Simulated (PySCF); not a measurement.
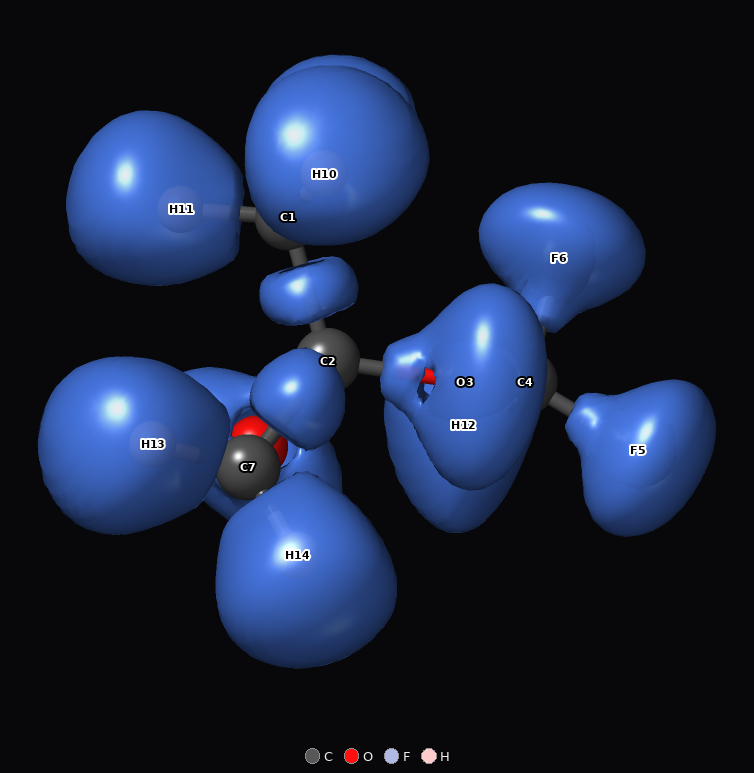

*C₄H₆F₂O₂. Isosurface of the electron localisation function at 0.75 (blue), seen at an oblique angle. Only the valence region is drawn (cores and ρ < 0.01 e/Å³ removed).*

Geometry: GFN2-xTB.

Level of theory: PySCF 2.14.0, PBE0/pcSseg-1, SCF density, gas phase, non-relativistic.

```tsv
atom	x (Å)	y (Å)	z (Å)
C	-1.0752	0.8669	0.7850
C	-0.3946	-0.2091	-0.0205
O	0.8997	-0.5363	0.4342
C	1.9028	0.2055	-0.0915
F	3.0415	-0.4908	0.0005
F	2.1053	1.3443	0.6249
C	-1.1234	-1.2929	-0.6862
O	-0.5504	-0.2174	-1.3953
H	-0.4746	1.7740	0.7753
H	-1.1848	0.5300	1.8126
H	-2.0517	1.0803	0.3604
H	1.7402	0.4989	-1.1444
H	-2.2054	-1.3076	-0.6555
H	-0.6302	-2.2462	-0.8217
```

> Describe the localisation domains.

The surface consists of two regions between bonded C–C atoms (shared pairs), six regions around hydrogen nuclei, two regions on F in which the atom's valence shell and bonds are merged and two regions on O in which the atom's valence shell and bonds are merged. Profiles from the grid: C–F (1.34 Å): the ELF peaks at about 0.85 between the atoms; a polar covalent bond. C–O (1.35 Å): the ELF peaks at about 0.90 between the atoms: a shared but strongly polarised pair.

Run time: the PBE0/pcSseg-1 NMR shielding run behind this (14 atoms in its input) took 25 s (wall time) on one thread of Arm Neoverse V1, with a peak memory of 0.74 GiB. The host was shared with other jobs.
